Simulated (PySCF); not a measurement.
## Electronic structure of C$_{3}$H$_{10}$Si$_{2}$ (SMILES C[SiH]1C[SiH2]C1) in real space

```yaml
atoms:
  - { symbol: C, position_ang: [2.1306, -0.2996, -0.5367] }
  - { symbol: Si, position_ang: [0.6257, -0.3420, 0.6167] }
  - { symbol: C, position_ang: [-0.9264, -1.1682, -0.1589] }
  - { symbol: Si, position_ang: [-1.8814, 0.4947, -0.1992] }
  - { symbol: C, position_ang: [-0.3685, 1.3025, 0.6595] }
  - { symbol: H, position_ang: [2.5478, -1.2922, -0.6729] }
  - { symbol: H, position_ang: [1.8616, 0.0846, -1.5158] }
  - { symbol: H, position_ang: [2.9150, 0.3342, -0.1355] }
  - { symbol: H, position_ang: [1.0104, -0.8658, 1.9364] }
  - { symbol: H, position_ang: [-1.3866, -1.9238, 0.4720] }
  - { symbol: H, position_ang: [-0.7707, -1.6315, -1.1297] }
  - { symbol: H, position_ang: [-3.1189, 0.5138, 0.5848] }
  - { symbol: H, position_ang: [-2.1472, 1.0024, -1.5485] }
  - { symbol: H, position_ang: [-0.5753, 1.6678, 1.6618] }
  - { symbol: H, position_ang: [0.0793, 2.1311, 0.1168] }
```

Geometry: GFN2-xTB.

Computed with PBE0/def2-SVPD, SCF density, gas phase (PySCF).

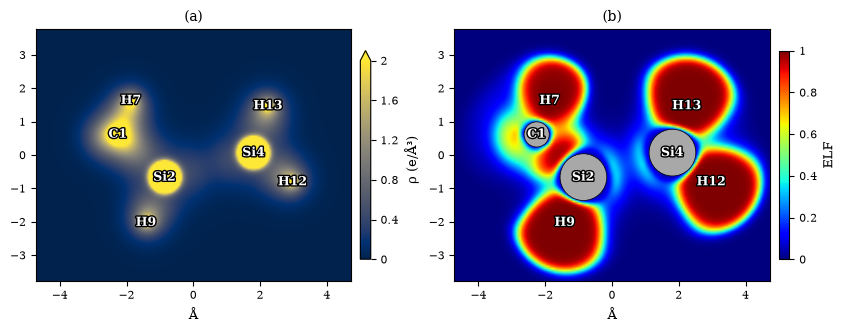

Figure 1. (a) electron density; (b) electron localisation function on the plane of atoms Si2, C1 and H7. Grey discs cover the atomic cores in the ELF map.

Q: What do the fields say about this system?

A: Atoms in the plane: C, Si and H. C–Si (1.90 Å): ρ is about 0.92 e/Å³ halfway; the ELF peaks at about 0.95 between the atoms; a shared electron pair. C–H (1.09 Å): ρ is about 1.9 e/Å³ halfway; the ELF climbs to about 1 towards the hydrogen, as it does in any bond to H (a covalent bond by its length). Si–H (1.47 Å): the density is about 0.79 e/Å³ at the midpoint; the ELF climbs to about 1 towards the hydrogen.

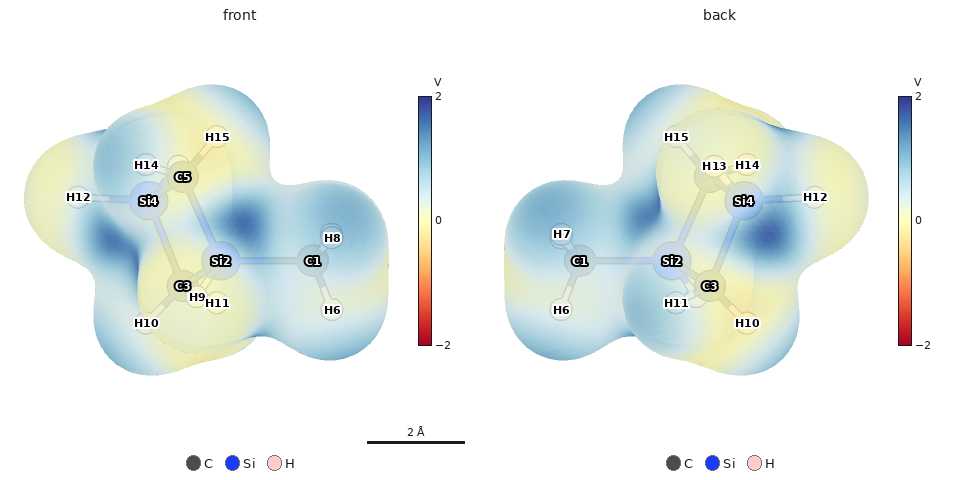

Figure 2. The electrostatic potential painted on the density surface at 0.004 e/bohr³, seen from the front and from behind; the colour scale runs from red (negative) to blue (positive).

Q: Which sites attract a positive test charge, and which a negative one?

A: A positive charge is drawn to the negative regions and a negative charge to the positive ones. The most negative region (about −0.1 V) lies over C3 and C5, the most positive (about +1.6 V) over Si2 and Si4.

Q: What dipole moment does the calculation give?

A: Its dipole moment is 0.63 D.

Run time: the TDDFT PBE0/def2-SVPD run behind this (15 atoms in its input) took 66 s of wall time on one thread (processor not recorded).
